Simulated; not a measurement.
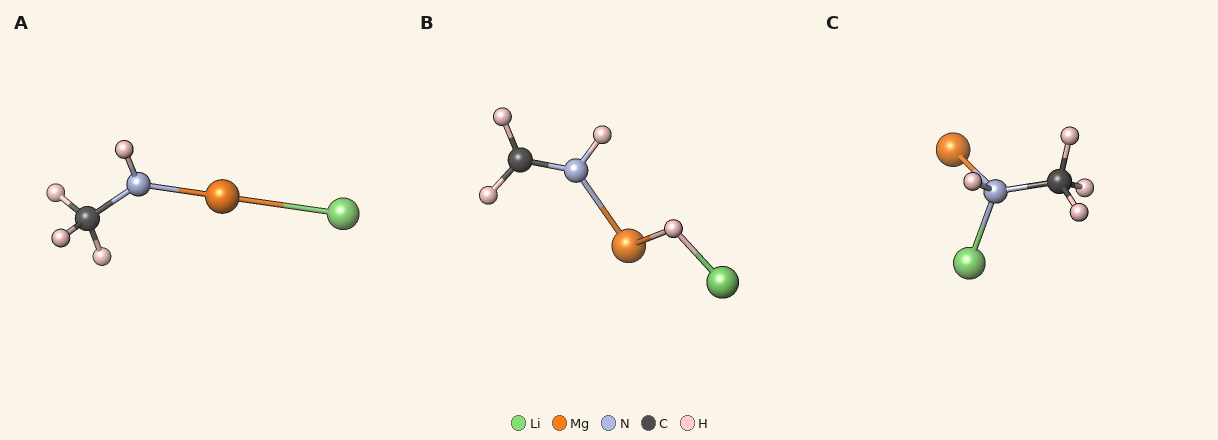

3 stationary structures of one formula. Geometries: PBE0-D4/def2-TZVP. Electronic energies: RHF-CCSD(T) (frozen core)/def2-TZVPP, without zero-point energy. No frequency run is at hand to confirm each as a minimum. Each is one conformer, not always the lowest.

Question: Which is lowest in energy, and by how much?

Answer: C is lowest (C1); A lies 36.3 kJ/mol above it (Cs), B lies 177.6 kJ/mol above it (C1).

Cost: 3 timed runs behind this (CCSD(T)/def2-TZVPP; inputs of 8 atoms) took 18 to 49 s of wall time each, on 2 threads of Arm Neoverse V2. The hosts were shared with other jobs. The program was a development build.
